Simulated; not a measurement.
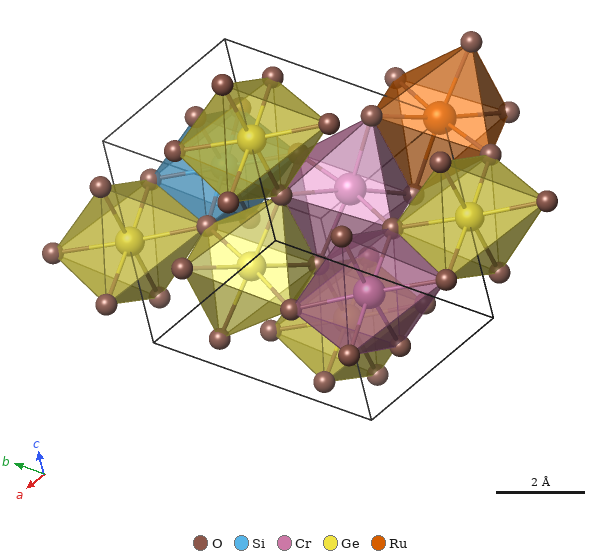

Fig. 1: The structure as given in the input (polyhedral view of the cell of the calculation, seen at an oblique angle; polyhedra are completed across the faces of the cell). An atom can appear more than once, as a periodic image.

**Run report: Cr$_{2}$Ge$_{2}$RuSiO$_{12}$, geometry relaxation (part 1 of 2)**

Cr$_{2}$Ge$_{2}$RuSiO$_{12}$ (18 atoms in the cell), computed with DFT PBE, scalar-relativistic, plane waves, PAW, spin-polarised.

The structure was built on a prototype by a generator; it need not be a known phase. It belongs to a series of runs on one base structure; here: elements placed on the rutile lattice with unlike neighbours, relaxed further on a centred mesh. Figures and captions count atoms from 1; the log counts them from 0 in places.

The input
```yaml
crystal:
  lattice:
    - [0.0139526745, -4.4899094707, 2.8683166016]
    - [-4.4907799109, 0.0137946204, 2.8680734414]
    - [-4.4600818401, -4.4588952917, -2.8420681331]
  atoms:
    - { symbol: O, position: [0.2251856936, 0.2259298275, 0.4712810379] }
    - { symbol: O, position: [0.5779414927, 0.5790278377, 0.1121375012] }
    - { symbol: O, position: [0.8887810881, 0.8897687708, 0.7953845744] }
    - { symbol: O, position: [0.1079303785, 0.1090624703, 0.2021644176] }
    - { symbol: O, position: [0.4435363276, 0.4448232984, 0.8686518119] }
    - { symbol: O, position: [0.7596596833, 0.7609419408, 0.5485026524] }
    - { symbol: O, position: [0.6384041828, 0.0306411638, 0.1729098367] }
    - { symbol: O, position: [0.9536261417, 0.3922165955, 0.8277818678] }
    - { symbol: O, position: [0.3015868845, 0.688160859, 0.4974971305] }
    - { symbol: O, position: [0.0294336668, 0.6396031854, 0.1730985973] }
    - { symbol: O, position: [0.3911132809, 0.9548210994, 0.8278436567] }
    - { symbol: O, position: [0.687239158, 0.3025828558, 0.497523185] }
    - { symbol: Si, position: [0.6657108404, 0.6668556828, 0.8325270285] }
    - { symbol: Cr, position: [0.3193541813, 0.3203409364, 0.6784288387], spin: 1.67 }
    - { symbol: Cr, position: [0.3393693862, 0.3405920249, 0.1672276043], spin: 1.89 }
    - { symbol: Ge, position: [0.6610081026, 0.6621778259, 0.3372382347] }
    - { symbol: Ge, position: [0.9943637693, 0.995302446, 0.5008993181] }
    - { symbol: Ru, position: [0.0091417228, 0.0102876985, 0.9926300114], spin: -1.05 }
  symmetry: { detect: false }
basis:
  ecutwfc: 420
kpoints:
  mp_grid: { grid: [4, 4, 3] }
hamiltonian:
  xc: pbe
scf:
  occupations: { method: gaussian, width: 0.1 }
  lower_state_search: "off"
output:
  forces: true
  stress: true
  eigenvalues: true
  populations: true
magnetization:
  spin_polarized: true
relax:
  adjacent_minimum: "off"
  f_tol: 0.04
  max_steps: 25
  cell: { stress_tol: 0.3 }
```

Launch command:
```bash
dft run input.yaml --threads 4 --pin off --max-ram 9216MiB --backend cpu --events-out ev --progress --plain --runs-dir out
```

Log
```
Engine: dft, x86_64-unknown-linux-gnu
Pseudopotentials: kind: paw
Pseudopotential: O, paw, valence charge 6, recommended cutoff 420 eV (normal), O.paw
Pseudopotential: Si, paw, valence charge 4, recommended cutoff 420 eV (normal), Si.paw
Pseudopotential: Cr, paw, valence charge 14, recommended cutoff 420 eV (normal), Cr.paw
Pseudopotential: Ge, paw, valence charge 14, recommended cutoff 420 eV (normal), Ge.paw
Pseudopotential: Ru, paw, valence charge 16, recommended cutoff 420 eV (normal), Ru.paw
Functional definition: PBE
  parameter kappa = 0.804
  parameter beta = 0.06672455060314922
  exchange = pbe_x(kappa = kappa, mu = beta*pi^2/3)
  correlation = pbe_c(beta = beta)
Crystal: 18 atoms, lattice volume = 172.529 Å³
Basis set: ecut = 420 eV, 3377 PW (Γ), exchange–correlation on 72×72×96 points (8 copies of the dense FFT grid, shifted against one another)
Bands: 95, of which v1, the nominal top of the filled ones, is band 74 counted from 1 (73 counted from 0)
Symmetry: 1 space group operations
k-points: 26 of 48 (time reversal used)
Non-local potential: O, projectors of the file, l = 0: 2, l = 1: 2, l = 2: 1
Non-local potential: Si, projectors of the file, l = 0: 2, l = 1: 2, l = 2: 2
Non-local potential: Cr, projectors of the file, l = 0: 3, l = 1: 2, l = 2: 3, l = 3: 1
Non-local potential: Ge, projectors of the file, l = 0: 2, l = 1: 2, l = 2: 3, l = 3: 1
Non-local potential: Ru, projectors of the file, l = 0: 3, l = 1: 2, l = 2: 2, l = 3: 1
PAW form: soft (Blöchl's): semilocal exchange-correlation on the pseudo side does not see the compensation charge
PAW one-centre angular grid: O, 110 points (default); XC on 64 Gauss nodes
PAW one-centre angular grid: Si, 110 points (default); XC on 64 Gauss nodes
PAW one-centre angular grid: Cr, 590 points (default); XC on 64 Gauss nodes
PAW one-centre angular grid: Ge, 590 points (default); XC on 64 Gauss nodes
PAW one-centre angular grid: Ru, 590 points (default); XC on 64 Gauss nodes
Initial density: superposition of atomic densities (chi_scale 0.1, normalization cell, long waves kept (reshape's long-wave potential 0.13 eV rms))
Starting moments: Σ|m| = 4.61 μB on 3 of 18 sites
Initial wavefunctions: pseudopotential atomic-orbital guess
Functional: x = pbe(κ = 0.804, μ = 0.2195149727645171), c = pbe(β = 0.06672455060314922)
SCF iter   1: F=—  HF=-28674.282231 eV  |F-HF|=—  |Δ(HF+E_count)|=         —  Δρ=7.92e-2 (↑7.92e-2 ↓7.16e-2)  dr2=6.21e1  dr2_m=8.54e-1  M=3.999 μB ∫|m|=5.642 μB  β_m=0.30  ethr=3.10e-3  ⟨swp⟩=6.0  Hψ=17988  notcnv=0  defer=59
preconditioner: auto → Kerker (q_TF=auto, 2.659 Å⁻¹)  [metal: Δε(μ)=0.009 eV  Ē_g=15.993 eV  σ=0.100 eV  W_gap=0.05  n_scr=58 (ndim 8)  ℏωp=31.5 eV  f_vac=0.000  D(μ)=5.07/eV (n_scr^D=34)]
spin=Collinear: Kerker preconditioning applied to the charge; magnetization (m = ρ↑ − ρ↓) channel mixes plain (no charge-response kernel on spin).
SCF iter   2: F=—  HF=-28672.683550 eV  |F-HF|=—  |Δ(HF+E_count)|=    1.60e0  Δρ=9.16e-2 (↑9.16e-2 ↓4.91e-2)  dr2=3.46e1  dr2_m=1.39e0  M=2.000 μB ∫|m|=3.340 μB  β_m=0.30  ethr=3.10e-3  ⟨swp⟩=2.5  Hψ=9978  notcnv=0  defer=638
SCF iter   3: F=—  HF=-28670.727461 eV  |F-HF|=—  |Δ(HF+E_count)|=    1.96e0  Δρ=3.22e-2 (↑3.22e-2 ↓2.67e-2)  dr2=5.11e0  dr2_m=2.52e-1  M=2.791 μB ∫|m|=5.177 μB  β_m=1.00  ethr=3.10e-3  ⟨swp⟩=2.2  Hψ=9883  notcnv=0  defer=628
SCF iter   4: F=—  HF=-28670.570826 eV  |F-HF|=—  |Δ(HF+E_count)|=   1.57e-1  Δρ=2.16e-2 (↑2.16e-2 ↓1.81e-2)  dr2=1.90e0  dr2_m=1.22e-1  M=2.178 μB ∫|m|=5.581 μB  β_m=0.30  ethr=3.10e-3  ⟨swp⟩=2.0  Hψ=5331  notcnv=0  defer=629
SCF iter   5: F=—  HF=-28670.589979 eV  |F-HF|=—  |Δ(HF+E_count)|=   1.92e-2  Δρ=2.20e-2 (↑2.20e-2 ↓1.20e-2)  dr2=1.89e0  dr2_m=1.35e-1  M=2.110 μB ∫|m|=5.648 μB  β_m=0.30  ethr=1.28e-3  ⟨swp⟩=2.0  Hψ=5629  notcnv=0  defer=629
SCF iter   6: F=—  HF=-28670.529485 eV  |F-HF|=—  |Δ(HF+E_count)|=   6.05e-2  Δρ=7.79e-3 (↑7.79e-3 ↓5.83e-3)  dr2=1.51e-1  dr2_m=4.18e-2  M=2.092 μB ∫|m|=5.805 μB  β_m=1.00  ethr=1.28e-3  ⟨swp⟩=2.1  Hψ=5328  notcnv=0  defer=644
SCF iter   7: F=—  HF=-28670.555438 eV  |F-HF|=—  |Δ(HF+E_count)|=   2.60e-2  Δρ=4.52e-3 (↑4.52e-3 ↓3.09e-3)  dr2=6.74e-2  dr2_m=8.47e-3  M=2.015 μB ∫|m|=6.000 μB  β_m=1.00  ethr=1.02e-4  ⟨swp⟩=2.5  Hψ=7274  notcnv=0  defer=644
SCF iter   8: F=—  HF=-28670.575102 eV  |F-HF|=—  |Δ(HF+E_count)|=   1.97e-2  Δρ=3.82e-3 (↑3.82e-3 ↓1.27e-3)  dr2=4.35e-2  dr2_m=5.20e-3  M=2.005 μB ∫|m|=6.084 μB  β_m=0.30  ethr=4.55e-5  ⟨swp⟩=2.0  Hψ=8124  notcnv=0  defer=644
Mixer restart at iter 8: flushing history
spin-set hold released at iteration 8 (site moments contracting): the magnetisation degrees of freedom join the quasi-Newton model from the next iteration; the mixer history was flushed
SCF iter   9: F=—  HF=-28670.587762 eV  |F-HF|=—  |Δ(HF+E_count)|=   1.27e-2  Δρ=3.31e-3 (↑3.31e-3 ↓1.86e-3)  dr2=5.31e-2  dr2_m=2.62e-3  M=2.002 μB ∫|m|=6.090 μB  β_m=0.30  ethr=2.94e-5  ⟨swp⟩=2.0  Hψ=6981  notcnv=0  defer=644
SCF iter  10: F=—  HF=-28670.591413 eV  |F-HF|=—  |Δ(HF+E_count)|=   3.65e-3  Δρ=3.00e-3 (↑3.00e-3 ↓1.02e-3)  dr2=2.48e-2  dr2_m=3.84e-3  M=2.002 μB ∫|m|=6.122 μB  β_m=0.16  ethr=2.94e-5  ⟨swp⟩=2.0  Hψ=5513  notcnv=0  defer=642
SCF iter  11: F=—  HF=-28670.595638 eV  |F-HF|=—  |Δ(HF+E_count)|=   4.23e-3  Δρ=1.74e-3 (↑1.74e-3 ↓8.16e-4)  dr2=8.14e-3  dr2_m=1.90e-3  M=2.002 μB ∫|m|=6.156 μB  β_m=0.17  ethr=1.67e-5  ⟨swp⟩=1.0  Hψ=4558  notcnv=0  defer=642
SCF iter  12: F=—  HF=-28670.599597 eV  |F-HF|=—  |Δ(HF+E_count)|=   3.96e-3  Δρ=8.31e-4 (↑8.31e-4 ↓8.24e-4)  dr2=2.11e-3  dr2_m=8.87e-4  M=2.001 μB ∫|m|=6.187 μB  β_m=0.30  ethr=5.50e-6  ⟨swp⟩=1.5  Hψ=4595  notcnv=0  defer=642
SCF iter  13: F=—  HF=-28670.600072 eV  |F-HF|=—  |Δ(HF+E_count)|=   4.75e-4  Δρ=4.57e-4 (↑4.57e-4 ↓4.24e-4)  dr2=6.99e-4  dr2_m=2.53e-4  M=2.000 μB ∫|m|=6.229 μB  β_m=0.51  ethr=1.43e-6  ⟨swp⟩=2.1  Hψ=6144  notcnv=0  defer=636
SCF iter  14: F=—  HF=-28670.600252 eV  |F-HF|=—  |Δ(HF+E_count)|=   1.81e-4  Δρ=2.21e-4 (↑2.21e-4 ↓8.31e-5)  dr2=1.71e-4  dr2_m=2.36e-5  M=2.000 μB ∫|m|=6.245 μB  β_m=0.75  ethr=4.72e-7  ⟨swp⟩=2.3  Hψ=7218  notcnv=0  defer=636
SCF iter  15: F=—  HF=-28670.600241 eV  |F-HF|=—  |Δ(HF+E_count)|=   1.13e-5  Δρ=9.62e-5 (↑9.62e-5 ↓6.47e-5)  dr2=3.28e-5  dr2_m=6.14e-6  M=2.000 μB ∫|m|=6.249 μB  β_m=0.88  ethr=1.16e-7  ⟨swp⟩=2.1  Hψ=6200  notcnv=0  defer=636
SCF iter  16: F=—  HF=-28670.600316 eV  |F-HF|=—  |Δ(HF+E_count)|=   7.46e-5  Δρ=5.24e-5 (↑5.24e-5 ↓5.17e-5)  dr2=2.58e-5  dr2_m=1.75e-7  M=2.000 μB ∫|m|=6.248 μB  β_m=0.76  ethr=2.21e-8  ⟨swp⟩=2.0  Hψ=8333  notcnv=0  defer=636
SCF iter  17: F=—  HF=-28670.600313 eV  |F-HF|=—  |Δ(HF+E_count)|=   2.42e-6  Δρ=4.02e-5 (↑4.02e-5 ↓1.31e-5)  dr2=5.33e-6  dr2_m=6.19e-7  M=2.000 μB ∫|m|=6.247 μB  β_m=0.83  ethr=1.74e-8  ⟨swp⟩=2.2  Hψ=6353  notcnv=0  defer=636
SCF iter  18: F=—  HF=-28670.600313 eV  |F-HF|=—  |Δ(HF+E_count)|=   1.60e-7  Δρ=4.01e-5 (↑4.01e-5 ↓1.10e-5)  dr2=5.88e-6  dr2_m=5.35e-7  M=2.000 μB ∫|m|=6.246 μB  β_m=0.83  ethr=3.60e-9  ⟨swp⟩=2.2  Hψ=6680  notcnv=0  defer=636
SCF iter  19: F=—  HF=-28670.600314 eV  |F-HF|=—  |Δ(HF+E_count)|=   5.83e-7  Δρ=7.34e-5 (↑7.34e-5 ↓1.58e-5)  dr2=1.81e-5  dr2_m=1.41e-6  M=2.000 μB ∫|m|=6.246 μB  β_m=0.56  ethr=3.60e-9  ⟨swp⟩=2.3  Hψ=7130  notcnv=0  defer=636  recentre
SCF iter  20: F=—  HF=-28670.600313 eV  |F-HF|=—  |Δ(HF+E_count)|=   7.99e-7  Δρ=2.90e-5 (↑2.90e-5 ↓6.27e-6)  dr2=2.62e-6  dr2_m=2.98e-7  M=2.000 μB ∫|m|=6.246 μB  β_m=0.55  ethr=3.60e-9  ⟨swp⟩=2.0  Hψ=7686  notcnv=0  defer=636
SCF iter  21: F=—  HF=-28670.600313 eV  |F-HF|=—  |Δ(HF+E_count)|=   1.09e-7  Δρ=8.50e-6 (↑8.50e-6 ↓1.42e-6)  dr2=2.27e-7  dr2_m=2.71e-8  M=2.000 μB ∫|m|=6.246 μB  β_m=0.74  ethr=1.77e-9  ⟨swp⟩=1.0  Hψ=4297  notcnv=0  defer=636
SCF iter  22: F=-28670.600313 eV  HF=-28670.600313 eV  |F-HF|=1.64e-8  |Δ(HF+E_count)|=   8.52e-9  Δρ=2.30e-6 (↑2.30e-6 ↓1.23e-6)  dr2=2.15e-8  dr2_m=9.37e-10  M=2.000 μB ∫|m|=6.246 μB  ethr=6.76e-11  ⟨swp⟩=12.0  Hψ=21484  notcnv=0
SCF 1 converged in 22 iterations: F = -28670.600313 eV  dr2 = 2.15e-8
  greatest PAW one-centre occupation: 1.000 electrons in one spin orbital (limit 2), on the Cr atom at site 13 (counted from 0), in its partial waves of l = 0
relax step   1: F+E_penalty+E_count = -28670.60031294 eV  Δ(F+E_penalty+E_count) = +0.000e0 eV  max|allowed force component| = 6.911e-2 eV/Å  Δτ_max = 0.0000 Å  P = +0.200 GPa  Ω = 172.529 Å³  (22 SCF iters, dr2 threshold 1.00e-7 eV, accepted)
Crystal: 18 atoms, lattice volume = 172.617 Å³
Basis set: ecut = 420 eV, 3379 PW (Γ), exchange–correlation on 72×72×96 points (8 copies of the dense FFT grid, shifted against one another)
Initial density: handed on by an earlier stage of this run
Starting moments: Σ|m| = 4.61 μB on 3 of 18 sites; this step starts from the density that it was given
Initial wavefunctions: those handed on with the density
iter 1 solved again at ethr=9.90e-8 eV; its pass at ethr=3.10e-3 eV (dr2=1.47e-4 eV) is discarded
SCF iter   1: F=—  HF=-28670.600240 eV  |F-HF|=—  |Δ(HF+E_count)|=         —  Δρ=2.69e-4 (↑2.69e-4 ↓1.35e-4)  dr2=1.47e-4  dr2_m=2.85e-5  M=2.000 μB ∫|m|=6.253 μB  β_m=0.30  ethr=9.90e-8  ⟨swp⟩=2.0  Hψ=18011  notcnv=0
preconditioner: auto → Kerker (q_TF=auto, 2.659 Å⁻¹)  [metal: Δε(μ)=0.023 eV  Ē_g=15.560 eV  σ=0.100 eV  W_gap=0.13  n_scr=58 (ndim 8)  ℏωp=31.5 eV  f_vac=0.018  D(μ)=2.19/eV (n_scr^D=12)]
spin=Collinear: Kerker preconditioning applied to the charge; magnetization (m = ρ↑ − ρ↓) channel mixes plain (no charge-response kernel on spin).
SCF iter   2: F=—  HF=-28670.600237 eV  |F-HF|=—  |Δ(HF+E_count)|=   2.28e-6  Δρ=1.53e-4 (↑1.53e-4 ↓1.18e-4)  dr2=9.79e-5  dr2_m=5.37e-6  M=2.000 μB ∫|m|=6.250 μB  β_m=0.28  ethr=9.90e-8  ⟨swp⟩=1.5  Hψ=5040  notcnv=0
SCF iter   3: F=—  HF=-28670.600234 eV  |F-HF|=—  |Δ(HF+E_count)|=   3.09e-6  Δρ=1.38e-4 (↑1.38e-4 ↓8.47e-5)  dr2=3.65e-5  dr2_m=8.73e-6  M=2.000 μB ∫|m|=6.252 μB  β_m=0.34  ethr=6.62e-8  ⟨swp⟩=1.5  Hψ=5004  notcnv=0
SCF iter   4: F=—  HF=-28670.600237 eV  |F-HF|=—  |Δ(HF+E_count)|=   2.88e-6  Δρ=1.31e-4 (↑1.31e-4 ↓5.32e-5)  dr2=5.02e-5  dr2_m=5.44e-6  M=2.000 μB ∫|m|=6.254 μB  β_m=0.27  ethr=2.47e-8  ⟨swp⟩=1.5  Hψ=5051  notcnv=0
SCF iter   5: F=—  HF=-28670.600235 eV  |F-HF|=—  |Δ(HF+E_count)|=   2.26e-6  Δρ=3.16e-5 (↑3.16e-5 ↓1.66e-5)  dr2=2.21e-6  dr2_m=5.41e-7  M=2.000 μB ∫|m|=6.253 μB  β_m=0.38  ethr=2.47e-8  ⟨swp⟩=1.0  Hψ=4940  notcnv=0
SCF iter   6: F=—  HF=-28670.600235 eV  |F-HF|=—  |Δ(HF+E_count)|=   3.62e-8  Δρ=1.31e-5 (↑1.31e-5 ↓9.48e-6)  dr2=5.55e-7  dr2_m=9.46e-8  M=2.000 μB ∫|m|=6.254 μB  β_m=0.60  ethr=1.50e-9  ⟨swp⟩=1.0  Hψ=4940  notcnv=0
SCF iter   7: F=-28670.600235 eV  HF=-28670.600235 eV  |F-HF|=6.69e-8  |Δ(HF+E_count)|=   5.24e-9  Δρ=5.50e-6 (↑5.50e-6 ↓3.61e-6)  dr2=1.33e-7  dr2_m=8.16e-9  M=2.000 μB ∫|m|=6.254 μB  ethr=2.02e-10  ⟨swp⟩=6.2  Hψ=15781  notcnv=0
SCF 2 converged in 7 iterations: F = -28670.600235 eV  dr2 = 1.33e-7
relax step   2: F+E_penalty+E_count = -28670.60023482 eV  Δ(F+E_penalty+E_count) = +7.812e-5 eV  max|allowed force component| = 3.625e-2 eV/Å  Δτ_max = 0.0023 Å  P = +0.083 GPa  Ω = 172.617 Å³  energy of the carried Pulay correction = -4.827e-4 eV  (7 SCF iters, dr2 threshold 2.99e-7 eV, accepted)
Initial wavefunctions: pseudopotential atomic-orbital guess (no wavefunctions were taken with the density)
iter 1 solved again at ethr=1.25e-7 eV; its pass at ethr=3.10e-3 eV (dr2=1.85e-4 eV) is discarded
SCF iter   1: F=—  HF=-28670.600698 eV  |F-HF|=—  |Δ(HF+E_count)|=         —  Δρ=2.02e-5 (↑1.93e-5 ↓2.02e-5)  dr2=1.89e-7  dr2_m=1.32e-8  M=2.000 μB ∫|m|=6.254 μB  β_m=0.30  ethr=1.25e-7  ⟨swp⟩=3.7  Hψ=33042  notcnv=0
preconditioner: auto → Kerker (q_TF=auto, 2.659 Å⁻¹)  [metal: Δε(μ)=0.024 eV  Ē_g=15.561 eV  σ=0.100 eV  W_gap=0.13  n_scr=58 (ndim 8)  ℏωp=31.5 eV  f_vac=0.017  D(μ)=2.19/eV (n_scr^D=12)]
spin=Collinear: Kerker preconditioning applied to the charge; magnetization (m = ρ↑ − ρ↓) channel mixes plain (no charge-response kernel on spin).
SCF iter   2: F=—  HF=-28670.600710 eV  |F-HF|=—  |Δ(HF+E_count)|=   1.23e-5  Δρ=1.43e-5 (↑1.37e-5 ↓1.43e-5)  dr2=1.16e-7  dr2_m=9.18e-9  M=2.000 μB ∫|m|=6.254 μB  β_m=0.44  ethr=1.28e-10  ⟨swp⟩=2.7  Hψ=8855  notcnv=0
SCF iter   3: F=—  HF=-28670.600716 eV  |F-HF|=—  |Δ(HF+E_count)|=   5.74e-6  Δρ=9.19e-6 (↑9.19e-6 ↓8.50e-6)  dr2=1.36e-7  dr2_m=8.16e-9  M=2.000 μB ∫|m|=6.254 μB  β_m=0.50  ethr=7.83e-11  ⟨swp⟩=1.4  Hψ=4964  notcnv=0
SCF iter   4: F=—  HF=-28670.600719 eV  |F-HF|=—  |Δ(HF+E_count)|=   2.99e-6  Δρ=5.01e-6 (↑5.01e-6 ↓1.42e-6)  dr2=8.83e-8  dr2_m=6.61e-9  M=2.000 μB ∫|m|=6.254 μB  β_m=0.42  ethr=7.83e-11  ⟨swp⟩=1.0  Hψ=4941  notcnv=0
SCF iter   5: F=—  HF=-28670.600719 eV  |F-HF|=—  |Δ(HF+E_count)|=   7.74e-8  Δρ=1.75e-6 (↑1.72e-6 ↓1.75e-6)  dr2=1.88e-8  dr2_m=1.66e-10  M=2.000 μB ∫|m|=6.254 μB  β_m=0.46  ethr=5.97e-11  ⟨swp⟩=1.3  Hψ=4957  notcnv=0
SCF iter   6: F=-28670.600719 eV  HF=-28670.600719 eV  |F-HF|=9.35e-8  |Δ(HF+E_count)|=   1.20e-8  Δρ=1.58e-6 (↑1.45e-6 ↓1.58e-6)  dr2=5.16e-9  dr2_m=9.80e-11  M=2.000 μB ∫|m|=6.254 μB  ethr=4.38e-12  ⟨swp⟩=3.8  Hψ=16304  notcnv=0
SCF 3 converged in 6 iterations: F = -28670.600719 eV  dr2 = 5.16e-9
relax step   3: F+E_penalty+E_count = -28670.60071876 eV  Δ(F+E_penalty+E_count) = -4.839e-4 eV  max|allowed force component| = 3.619e-2 eV/Å  Δτ_max = 0.0000 Å  P = +0.088 GPa  Ω = 172.617 Å³  stress off target by 1.31e-1 GPa  SCF on the basis re-selected at this cell (its energy is not comparable with the rows above)  (6 SCF iters)
```

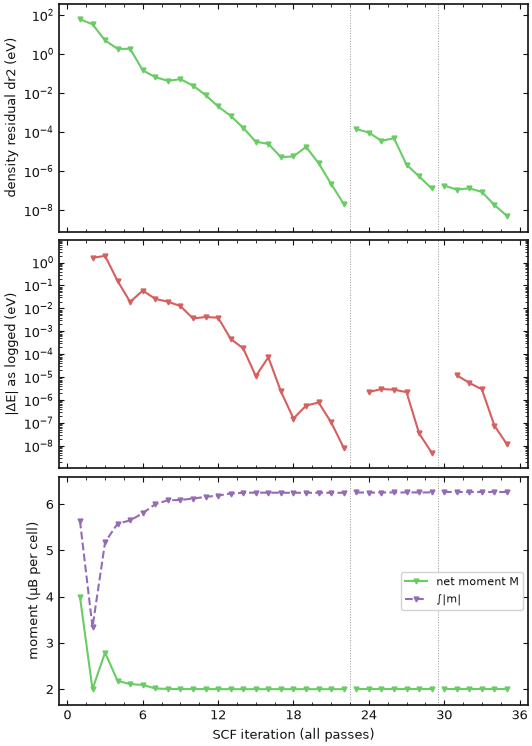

Fig. 2: Convergence of the self-consistent field: density residual dr2, size of the energy change and magnetic moment against the SCF iteration. The dotted lines part the SCF passes of the relaxation: geometry steps, rejected trials and re-solves on a re-selected basis. The passes take 22, 7 and 6 iterations. The net moment goes from 4.0 to 2.0 μB per cell.

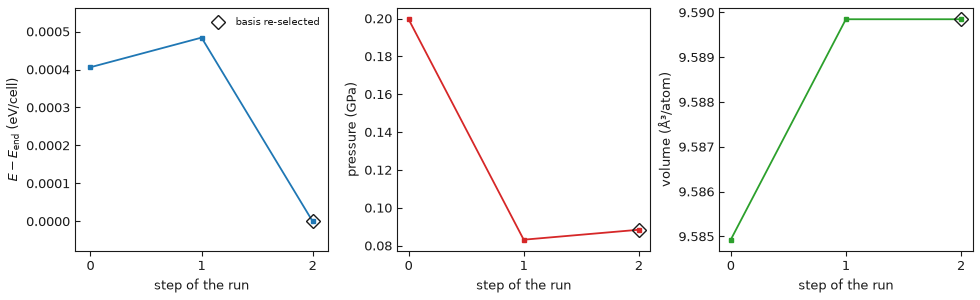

Fig. 3: Progress of the relaxation, step by step (the first geometry is step 0 here and step 1 in the log). No atom moves by more than 0.005 Å relative to the cell. After 1 geometry step the energy has risen by 0.1 meV per cell of the calculation. Largest force component: 0.069 eV/Å at the start, 0.036 eV/Å at the end. The pressure goes from 0.20 to 0.09 GPa. A last SCF at the same geometry on a re-selected plane-wave basis shifts the energy by −0.5 meV per cell of the calculation.

Cost: the PBE cell relaxation behind this (18 atoms in its input) took 1.7 min of wall time on 4 threads of Intel Xeon Platinum 8488C (Sapphire Rapids), with a peak memory of 1.1 GiB. The host was shared, and the program was a development build.
